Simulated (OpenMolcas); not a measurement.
# quartet [NH3]+, step by step

Wanted: a series of 9 runs (ROHF/3-21G, CASSCF(7,7)/3-21G, CASPT2(7,7)/3-21G, CASPT2[IPEA 0](7,7)/3-21G, SC-NEVPT2(7,7)/3-21G, PC-NEVPT2(7,7)/3-21G, MC-PDFT[tPBE](7,7)/3-21G, MRCI(7,7)/3-21G, and more) of quartet [NH3]+. 

The calculation is run with OpenMolcas 26.06.

## (1) The molecule

[NH3]+ has 4 atoms, charge +1, and is taken as a quartet. SMILES of the parent species: `[NH3+]`. Geometry: relaxed at GFN2-xTB. That shape belongs to the parent species and isn't relaxed for this state.

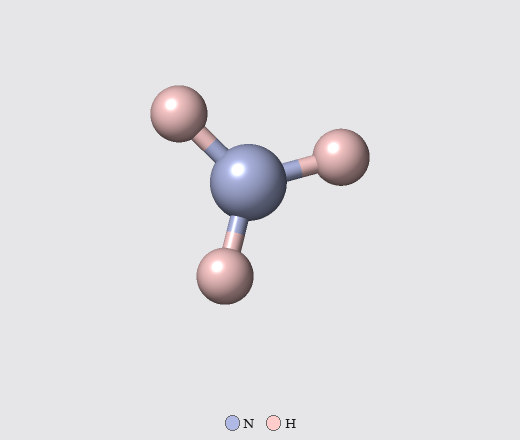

The structure, seen from a chosen angle (nitrogen light blue, hydrogen pink).

## (2) The energy at ROHF/3-21G (run 1)

Contents of step1.inp:

```
&GATEWAY
 BasLib=$CurrDir
 Coord
 4
 angstrom
 N        0.000140      -0.000820      -0.000330
 H        0.510700      -0.238750       0.859300
 H       -0.995460      -0.239520      -0.089810
 H        0.484620       0.479080      -0.769160
 Basis=3-21G
 Group=NoSym

&SEWARD

&SCF
 UHF
 Charge=1
 Spin=4
 PrOrbitals=1 1

&RASSCF
 FileOrb=$Project.UnaOrb
 Spin=4
 Nactel=3 0 0
 Inactive=3
 Ras2=3
 OutOrbitals=Canonical
 OrbListing=Nothing
```

The basis set 3-21G is read from a file made from the Basis Set Exchange's data (not shown).

Run with:

```sh
$ export MOLCAS_MEM=1860
$ pymolcas step1.inp > step1.log
```

Standard output, shortened:

```text
--- Start Module: gateway ---
[...]
--- Stop Module: gateway /rc=_RC_ALL_IS_WELL_ ---
[...]
      Basis functions           15
[...]
--- Start Module: scf ---
[...]
       Convergence after  37 Iterations
[...]
::    Total SCF energy                                -55.0409881828
[...]
      Total spin, S                                     1.5017466164
[...]
--- Stop Module: scf /rc=_RC_ALL_IS_WELL_ ---
[...]
--- Start Module: rasscf ---
[...]
      Number of active orbitals                  3
[...]
      Spin quantum number                      1.5
[...]
      Active orbitals                            3
[...]
      Number of CSFs                             1
[...]
      Number of root(s) required                 1
[...]
      Convergence after 11 iterations
[...]
      printout of CI-coefficients larger than  0.05 for root  1
      energy=     -55.037746
      conf/sym  111     Coeff  Weight
             1  uuu   1.00000 1.00000
      Natural orbitals and occupation numbers for root  1
      sym 1:   1.000000   1.000000   1.000000
      ************************************************************************************************************************
      *                                                    Final results                                                     *
[...]
::    RASSCF root number  1 Total energy:    -55.03774581
[...]
      Total electronic charge=    9.000000
      Total            charge=    1.000000
[...]
      Dipole Moment (debye):
      Origin of the operator (angstrom)=    0.0001   -0.0006   -0.0003
                   X= -1.2817E+00               Y= -1.2647E+00               Z=  2.0354E+00           Total=  2.7175E+00
      Center of Charge (angstrom)
[...]
--- Stop Module: rasscf /rc=_RC_ALL_IS_WELL_ ---
[...]
```

Wall time 4.2 s (1 thread of Intel Xeon Platinum 8259CL at 2.50GHz (Skylake/Cascade Lake), shared host); peak memory 0.37 GiB.

## (3) A single-point energy at CASSCF(7,7)/3-21G (run 2)

Contents of step2.input:

```
&GATEWAY
 BasLib=$CurrDir
 Coord
 4
 angstrom
 N        0.000140      -0.000820      -0.000330
 H        0.510700      -0.238750       0.859300
 H       -0.995460      -0.239520      -0.089810
 H        0.484620       0.479080      -0.769160
 Basis=3-21G
 Group=NoSym

&SEWARD

&RASSCF
 FileOrb=$CurrDir/step1.RasOrb
 Spin=4
 Nactel=7 0 0
 Inactive=1
 Ras2=7
 OrbListing=Nothing
```

The basis set 3-21G is read from a file made from the Basis Set Exchange's data (not shown).

Run with:

```sh
$ export MOLCAS_MEM=1860
$ pymolcas step2.input > step2.log
```

Standard output, shortened:

```text
--- Start Module: gateway ---
[...]
--- Stop Module: gateway /rc=_RC_ALL_IS_WELL_ ---
--- Start Module: seward ---
[...]
      Basis functions           15
--- Stop Module: seward /rc=_RC_ALL_IS_WELL_ ---
--- Start Module: rasscf ---
[...]
      Number of active orbitals                  7
[...]
      Spin quantum number                      1.5
[...]
      Active orbitals                            7
[...]
      Number of CSFs                           392
[...]
      Number of root(s) required                 1
[...]
      Convergence after 15 iterations
[...]
      printout of CI-coefficients larger than  0.05 for root  1
      energy=     -55.081893
      conf/sym  1111111     Coeff  Weight
             1  22uuu00   0.98617 0.97253
             8  u22u0u0   0.07039 0.00495
           187  20uuu02   0.06992 0.00489
      Natural orbitals and occupation numbers for root  1
      sym 1:   1.982945   1.975651   1.005042   1.000000   0.994374   0.020305   0.021682
      ************************************************************************************************************************
      *                                                    Final results                                                     *
[...]
::    RASSCF root number  1 Total energy:    -55.08189289
[...]
      Total electronic charge=    9.000000
      Total            charge=    1.000000
[...]
      Dipole Moment (debye):
      Origin of the operator (angstrom)=    0.0001   -0.0006   -0.0003
                   X= -1.1539E+00               Y= -1.1384E+00               Z=  1.8318E+00           Total=  2.4460E+00
      Center of Charge (angstrom)
[...]
--- Stop Module: rasscf /rc=_RC_ALL_IS_WELL_ ---
[...]
```

Wall time 2.8 s (1 thread of Intel Xeon Platinum 8259CL at 2.50GHz (Skylake/Cascade Lake), shared host); peak memory 0.37 GiB.

Runs 3 to 4 aren't shown in full; the table further down has their settings and results.

## (4) The energy at SC-NEVPT2(7,7)/3-21G (run 5)

Contents of step5.inp:

```
&GATEWAY
BasLib
$CurrDir
Coord
4
angstrom
N        0.000140      -0.000820      -0.000330
H        0.510700      -0.238750       0.859300
H       -0.995460      -0.239520      -0.089810
H        0.484620       0.479080      -0.769160
Basis
3-21G
Group
NoSym
&SEWARD
&RASSCF
FileOrb
$CurrDir/step2.RasOrb
Spin
4
Nactel
7 0 0
Inactive
1
Ras2
7
OrbListing
Nothing
&CASPT2
SC-NEVPT2
Frozen
1
```

The basis set 3-21G is read from a file made from the Basis Set Exchange's data (not shown).

Run with:

```sh
$ export MOLCAS_MEM=1860
$ pymolcas step5.inp > step5.log
```

Standard output, shortened:

```text
--- Start Module: gateway ---
[...]
--- Stop Module: gateway /rc=_RC_ALL_IS_WELL_ ---
[...]
      Basis functions           15
[...]
--- Start Module: rasscf ---
[...]
      Number of active orbitals                  7
[...]
      Spin quantum number                      1.5
[...]
      Active orbitals                            7
[...]
      Number of CSFs                           392
[...]
      Number of root(s) required                 1
[...]
      Convergence after  5 iterations
[...]
      printout of CI-coefficients larger than  0.05 for root  1
      energy=     -55.081893
      conf/sym  1111111     Coeff  Weight
             1  22uuu00  -0.98617 0.97253
             8  u22u0u0  -0.07042 0.00496
           187  20uuu02  -0.06992 0.00489
      Natural orbitals and occupation numbers for root  1
      sym 1:   1.982942   1.975650   1.005048   1.000000   0.994368   0.020309   0.021684
      ************************************************************************************************************************
      *                                                    Final results                                                     *
[...]
::    RASSCF root number  1 Total energy:    -55.08189289
[...]
      Total electronic charge=    9.000000
      Total            charge=    1.000000
[...]
      Dipole Moment (debye):
      Origin of the operator (angstrom)=    0.0001   -0.0006   -0.0003
                   X= -1.1536E+00               Y= -1.1381E+00               Z=  1.8315E+00           Total=  2.4455E+00
      Center of Charge (angstrom)
[...]
--- Stop Module: rasscf /rc=_RC_ALL_IS_WELL_ ---
--- Start Module: caspt2 ---
[...]
 ###    WARNING: User changed nr of frozen orbitals.                         ###
 ###############################################################################
[...]
      E2 (Variational):          -0.0371238024
[...]
      E2 (Variational):          -0.0357071723
      Total energy:             -55.1176000612
[...]
      Reference weight:           0.99015
[...]
::    SC-NEVPT2 Root  1     Total energy:    -55.11760006
[...]
--- Stop Module: caspt2 /rc=_RC_ALL_IS_WELL_ ---
[...]
```

Wall time 2.7 s (1 thread of Intel Xeon Platinum 8259CL at 2.50GHz (Skylake/Cascade Lake), shared host); peak memory 0.37 GiB.

Runs 6 to 8 aren't shown in full; the table further down has their settings and results.

## (5) The energy at MRACPF(7,7)/3-21G (run 9)

Contents of step9.inp:

```
* H3N MR-ACPF
>>> EXPORT MOLCAS_PRINT=2
&GATEWAY
BasLib
$CurrDir
Coord
4
angstrom
N        0.000140      -0.000820      -0.000330
H        0.510700      -0.238750       0.859300
H       -0.995460      -0.239520      -0.089810
H        0.484620       0.479080      -0.769160
Basis
3-21G
Group
NoSym
&SEWARD
&RASSCF
FileOrb
$CurrDir/step2.RasOrb
Spin
4
Nactel
7 0 0
Inactive
1
Ras2
7
OrbListing
Nothing
&MOTRA
LumOrb
Frozen
1
&GUGA
Electrons
7
Spin
4
Inactive
0
Active
7
CIAll
1
&MRCI
ACPF
```

The basis set 3-21G is read from a file made from the Basis Set Exchange's data (not shown).

Run with:

```sh
$ export MOLCAS_MEM=1860
$ pymolcas step9.inp > step9.log
```

Standard output, shortened:

```text
--- Start Module: gateway ---
[...]
--- Stop Module: gateway /rc=_RC_ALL_IS_WELL_ ---
[...]
      Basis functions           15
[...]
      Number of active orbitals                  7
[...]
      Spin quantum number                      1.5
[...]
      Active orbitals                            7
[...]
      Number of CSFs                           392
[...]
      Number of root(s) required                 1
[...]
      Convergence after  5 iterations
[...]
      printout of CI-coefficients larger than  0.05 for root  1
      energy=     -55.081893
      conf/sym  1111111     Coeff  Weight
             1  22uuu00  -0.98617 0.97253
             8  u22u0u0  -0.07042 0.00496
           187  20uuu02  -0.06992 0.00489
      Natural orbitals and occupation numbers for root  1
      sym 1:   1.982942   1.975650   1.005048   1.000000   0.994368   0.020309   0.021684
      ************************************************************************************************************************
      *                                                    Final results                                                     *
[...]
::    RASSCF root number  1 Total energy:    -55.08189289
[...]
      Dipole Moment (debye):
      Origin of the operator (angstrom)=    0.0001   -0.0006   -0.0003
                   X= -1.1536E+00               Y= -1.1381E+00               Z=  1.8315E+00           Total=  2.4455E+00
      Center of Charge (angstrom)
[...]
      *** WARNING: Default frozen orbitals is overwritten by user input.
      *** Default values:   1
[...]
--- Start Module: guga ---
[...]
--- Stop Module: guga /rc=_RC_ALL_IS_WELL_ ---
--- Start Module: mrci ---
[...]
       USE THE DEFAULT ACPF G-VALUE GFAC=  0.28571428571428570
[...]
    MR ACPF CALCULATION.
[...]
            REFERENCE CI ENERGY:   -55.08189289
[...]
        ACPF CORRELATION ENERGY:    -0.04899229
                    ACPF ENERGY:   -55.13088518
[...]
      Total electronic charge=    9.000000
      Total            charge=    1.000000
[...]
  ACPF State   1     Total energy:    -55.13088518
[...]
--- Stop Module: mrci /rc=_RC_ALL_IS_WELL_ ---
[...]
```

It took 4.8 s on 1 thread of Intel Xeon Platinum 8259CL at 2.50GHz (Skylake/Cascade Lake), shared host; peak memory 0.37 GiB.

## (6) Overview of the runs

```csv
run,level,active rule,inactive,energy (Eh),wall time
1,ROHF/3-21G,–,–,-55.037746,4.2 s
2,"CASSCF(7,7)/3-21G",full valence,1,-55.081893,2.8 s
3,"CASPT2(7,7)/3-21G",full valence,1,-55.119697,2.6 s
4,"CASPT2[IPEA 0](7,7)/3-21G",full valence,1,-55.121186,2.5 s
5,"SC-NEVPT2(7,7)/3-21G",full valence,1,-55.117600,2.7 s
6,"PC-NEVPT2(7,7)/3-21G",full valence,1,-55.119017,2.8 s
7,"MC-PDFT[tPBE](7,7)/3-21G",full valence,1,-55.239957,2.7 s
8,"MRCI(7,7)/3-21G",full valence,1,-55.129315,4.8 s
9,"MRACPF(7,7)/3-21G",full valence,1,-55.130885,4.8 s
```

## (7) Summary of results

| quantity | value |
| --- | --- |
| run 9, MRACPF(7,7)/3-21G: total energy | -55.13089 Eh |

In words: Below the ROHF energy at the same shape and in the same basis (3-21G): CASSCF(7,7) -44.1 mEh; CASPT2(7,7) -82.0 mEh; CASPT2[IPEA 0](7,7) -83.4 mEh; SC-NEVPT2(7,7) -79.9 mEh; PC-NEVPT2(7,7) -81.3 mEh; MRCI(7,7) -91.6 mEh. Active-space methods hold only the correlation inside their space unless a perturbation or CI step follows. All runs together took 30 s, the longest 4.8 s.
